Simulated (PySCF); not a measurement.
# Single-point calculation, with input and output: HF (charge +1)

System: HF, charge +1, multiplicity 4.
Method: ROKS-pw91/minao (PySCF 2.14.0).

Some settings of this run were made unusual or wrong on purpose.

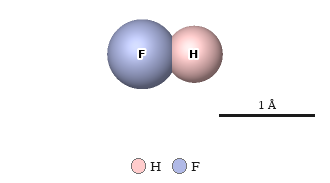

**Figure 1.** The structure (ball-and-stick view, seen on its broad side). Bond lengths as drawn: F–H 0.55 Å.

## Outcome

- outcome: converged
- SCF energy: −97.974285 hartree
- hardware: 1 CPU thread, shared host
- wall time: 0.94 s

## Diagnosis

Some settings of this run were drawn to be unusual or wrong. It converged; results that depend on the unusual settings are not reference values.

## Input
```python
from pyscf import gto, dft

mol = gto.M(
    atom='H 0 0 0; F 0 0 1.035',
    basis='minao',
    charge=1,
    spin=3,
    unit='bohr',
    verbose=3,
)
mf = dft.ROKS(mol, xc='pw91')
mf = mf.density_fit(auxbasis='def2-universal-jkfit')
mf.kernel()
mf.analyze()
print('orbital energies (hartree):', mf.mo_energy[..., max(0, mol.nelec[1]-3):mol.nelec[0]+3].round(4))
```

Run as:
```bash
OMP_NUM_THREADS=1 python input.py
```

## What the program printed
```
converged SCF energy = -97.9742851506928
**** MO energy ****
                Roothaan           | alpha              | beta
MO #1   energy= -25.7834703595426  | -25.8164534122893  | -25.7504873067612  occ= 2
MO #2   energy= -2.3208026168784   | -2.40300685381529  | -2.23859837661651  occ= 2
MO #3   energy= -1.51987881878462  | -1.56111792351383  | -1.47863971668277  occ= 2
MO #4   energy= -1.41048371102723  | -1.5080755706724   | -1.31289185138205  occ= 1
MO #5   energy= -1.41048371102722  | -1.5080755706724   | -1.31289185138205  occ= 1
MO #6   energy= -0.194429151569996 | -0.258328234844735 | -0.130530069027816 occ= 1
 ** Mulliken atomic charges  **
charge of    0H =     -0.16178
charge of    1F =      1.16178

WARN: System has nonzero charge 1; the dipole moment is origin-dependent.
Location of origin: [0. 0. 0.]

Dipole moment(X, Y, Z, Debye): -0.00000,  0.00000,  2.99151
orbital energies (hartree): [-25.7835  -2.3208  -1.5199  -1.4105  -1.4105  -0.1944]
```

Hardware used: one thread of Intel Xeon 6975P-C. The machine was shared with other jobs.
